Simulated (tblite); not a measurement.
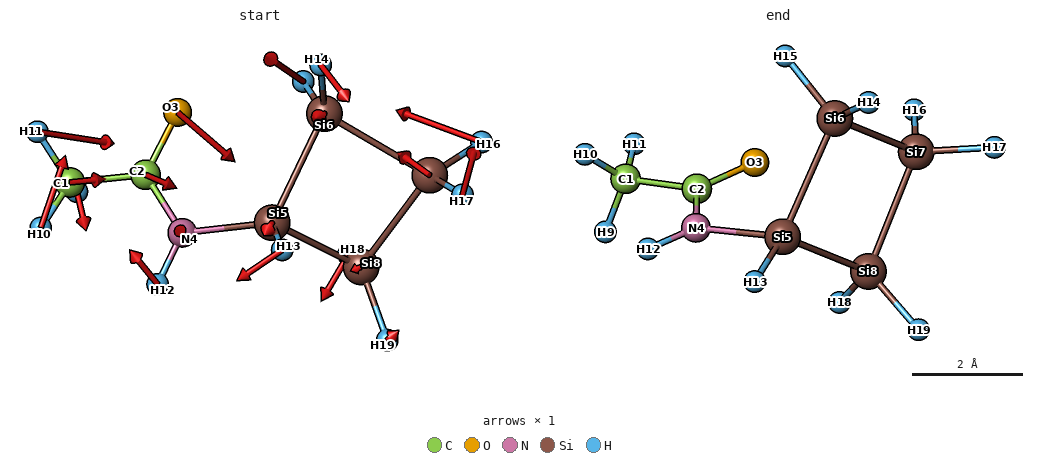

The structure of C$_{2}$H$_{11}$NOSi$_{4}$ before (left) and after (right) a relaxation, at one scale. The red arrows give the displacements, at their true length.

Style: ball-and-stick. Shown at a tilt.

Level of theory: tblite 0.8.0, GFN2-xTB geometry optimisation, gas phase. 

Question: Summarise the run.

Answer: The energy falls by 39.6 kcal/mol in 226 geometry steps. H15 moves most after the best rigid fit: 2.04 Å. By element the largest moves are H 2.04 Å, O 1.47 Å, Si 1.03 Å, C 0.75 Å, N 0.31 Å. Near-neighbour distances that change, for instance: O3–Si5 3.043 → 2.743 Å, Si5–Si6 2.229 → 2.364 Å, Si5–Si8 2.236 → 2.364 Å, Si7–Si8 2.242 → 2.355 Å. Bond angles that change, for instance: N4–Si5–H13 115.8° → 95.1°, Si8–Si5–H13 109.4° → 127.6°, Si6–Si5–H13 111.3° → 127.9°. Among other motions, torsion angles change about N4–Si5 by about 50°, C1–C2 by about 35°, Si6–Si7 by about 35°.

Time and hardware: the GFN2-xTB geometry optimisation behind this (19 atoms in its input) took 2.3 s of wall time on one thread of Intel Xeon 6975P-C, with a peak memory of 0.18 GiB. The host was shared with other jobs.
